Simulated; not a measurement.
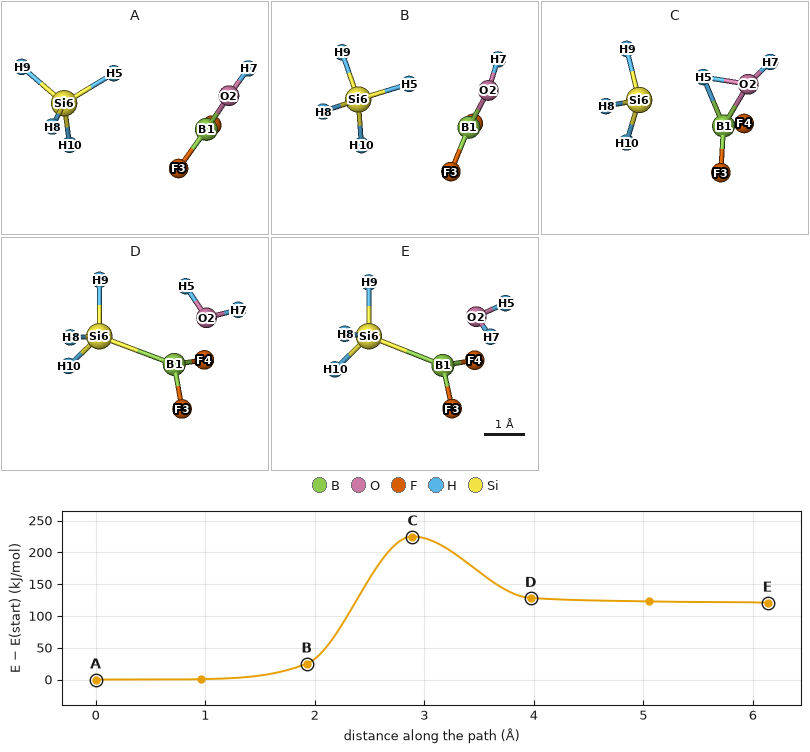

A search for the minimum-energy path of BSiH$_{5}$OF$_{2}$, made up of BHOF2 and SiH4 by the nudged elastic band. Images are numbered from 0 (start) to 6 (end). Frames A to E are images 0, 2, 3, 4, 6. Style: ball-and-stick. Shown at a tilt.

Level of theory: RKS PBE0-D4/def2-SVP. Set-up: 5 movable images; climbing image.

Question: Read off the barrier and say what moves.

Answer: The highest point, image 3, lies 224.9 kJ/mol above the start and 104.1 kJ/mol above the end; the end is at +120.8 kJ/mol relative to the start. Breaking: B1–O2 (1.34 → 1.54 at the top → 1.89 Å), H5–Si6 (1.49 → 1.92 at the top → 3.67 Å). Forming: B1–Si6 (3.71 → 2.27 at the top → 2.04 Å), O2–H5 (3.16 → 1.21 at the top → 0.97 Å). The band converged in 15 iterations. The largest component of the band force went from 5.1 to 0.043 eV/Å. The climbing image converged on the top of the path. The largest force component is 0.19 eV/Å at the start and 0.26 eV/Å at the end; unless such forces sit on atoms held in place, that end is no minimum, and the barrier measured from it can be far off.

Limits of the set-up: the start holds two separate molecules, 2.8 Å apart at their closest, whose relative position is a soft coordinate.

The run took 74 s on 4 threads of Intel Xeon 6975P-C, with other jobs on the host.
